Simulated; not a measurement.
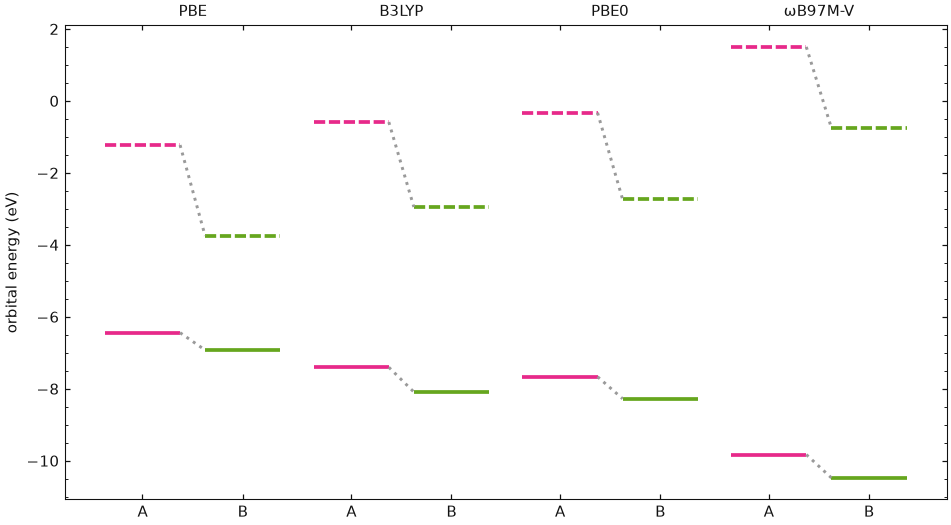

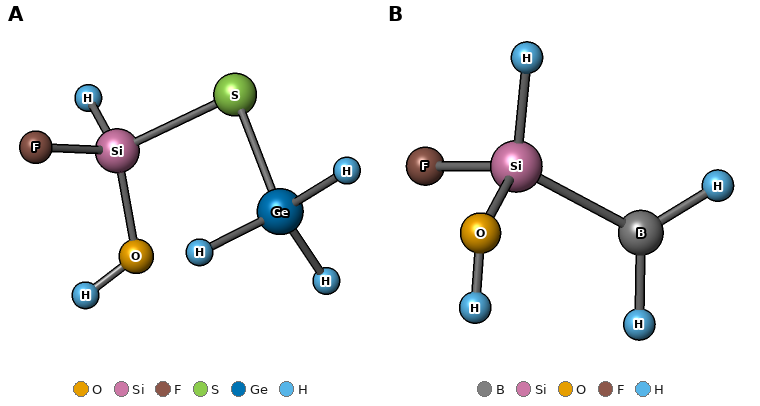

One change: A, GeSiH₅SOF (SMILES O[Si@@H](F)[S][GeH3]), becomes B, BSiH₄OF (SMILES B[Si@H](O)F). GeH₃S (bound through S) on Si is replaced by BH₂. HOMO (solid) and LUMO (dashed) computed in def2-TZVPP at PBE0-D4/def2-TZVP geometries, both minima by their frequencies, gas phase. Empty levels above zero depend strongly on the basis.

What does the change do to HOMO and LUMO?

PBE: the HOMO falls by 0.48 eV, the LUMO falls by 2.52 eV, and the separation goes from 5.22 to 3.17 eV. B3LYP: the HOMO falls by 0.69 eV, the LUMO falls by 2.36 eV, and the separation goes from 6.81 to 5.14 eV. PBE0: the HOMO falls by 0.61 eV, the LUMO falls by 2.41 eV, and the separation goes from 7.34 to 5.54 eV. ωB97M-V: the HOMO falls by 0.65 eV, the LUMO falls by 2.25 eV, and the separation goes from 11.33 to 9.73 eV.

Do the functionals agree on the effect?

They agree on the direction for both levels; the HOMO shift lies between −0.69 and −0.48 eV and the LUMO shift between −2.52 and −2.25 eV, while the separations themselves differ by up to 6.6 eV between functionals.

Note: one conformer of each flexible molecule.
